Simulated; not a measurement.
# STM images of Rh(210)

Constant-current images of Rh(210), simulated with r²SCAN, 18 × 14 k-points in the plane, at a sample bias of −0.5 V and +0.5 V. Heights count from the topmost atom.

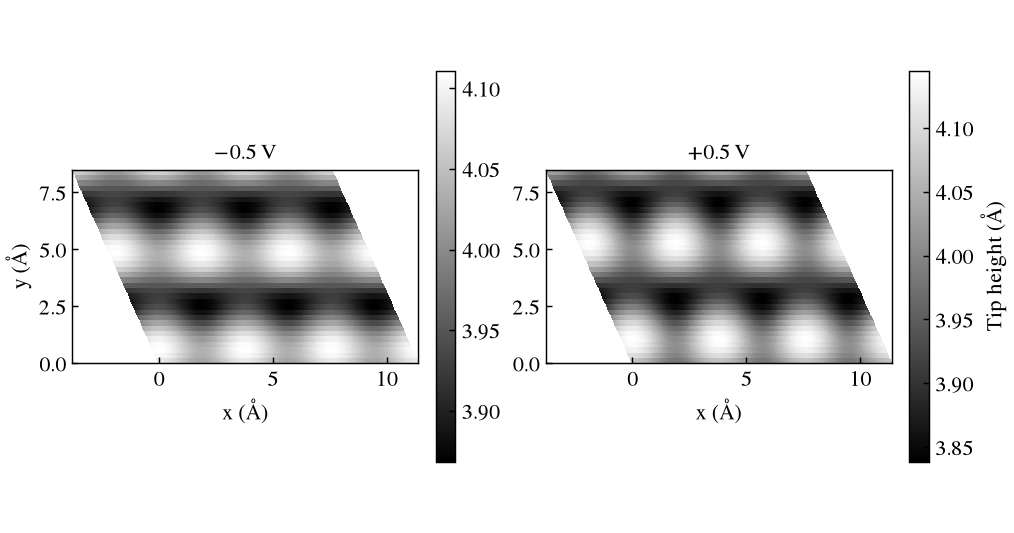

At −0.5 V, where electrons tunnel out of filled states of the sample, the tip stands highest 0.4 Å beside a Rh atom of the outermost layer, and its height varies by 0.24 Å. At +0.5 V, where electrons tunnel into empty states of the sample, the tip stands highest over a Rh atom of the outermost layer, and its height varies by 0.31 Å. The images rest on the density of states at the tip's centre (Tersoff–Hamann), without a real tip's shape or forces.

The run (SCF and DOS, r2SCAN, Rh, 11 atoms, k-mesh 18×14×1, cutoff 500 eV) took 24 min on 4 threads of Arm Neoverse N1, shared host.
